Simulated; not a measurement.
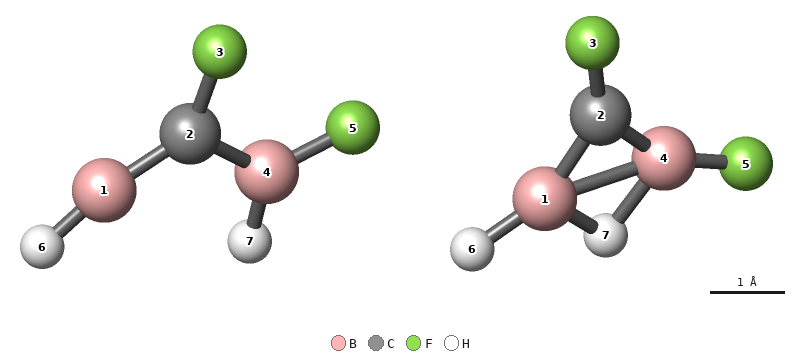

Two geometries of CH$_{2}$B$_{2}$F$_{2}$, drawn at one scale. One is the start of a relaxation, the other its converged end. Style: ball-and-stick. Shown from a free direction.

Level of theory: RKS PBE0/def2-SVP. Set-up: no spin polarisation; force threshold 0.015 eV/Å; at most 40 steps.

**Which one is relaxed?**

The right one is the relaxed one. The run was meant to prepare an end point of a later path (torsion) calculation, from a guessed geometry; whether the relaxed structure still is that end point isn't judged here. The atom that moves furthest after the best rigid fit is H7 (0.74 Å). By element the largest moves are H 0.74 Å, B 0.70 Å, F 0.61 Å, C 0.32 Å. Near-neighbour distances that change, for instance: B1–H7 2.722 → 1.312 Å, B1–B4 2.468 → 1.774 Å, B4–H7 1.171 → 1.365 Å, C2–B4 1.551 → 1.437 Å. New bonds form: B1–H7 (2.72 → 1.31 Å). Bond angles that change, for instance: B1–C2–B4 113.7° → 75.9°, C2–B4–F5 121.9° → 153.8°, F3–C2–B4 114.2° → 144.2°. After 12 geometry steps the energy has fallen by 1.047 eV. Largest force component: 2 eV/Å at the start, 0.014 eV/Å at the end. The run took of the order of 40 core-seconds on a shared host.
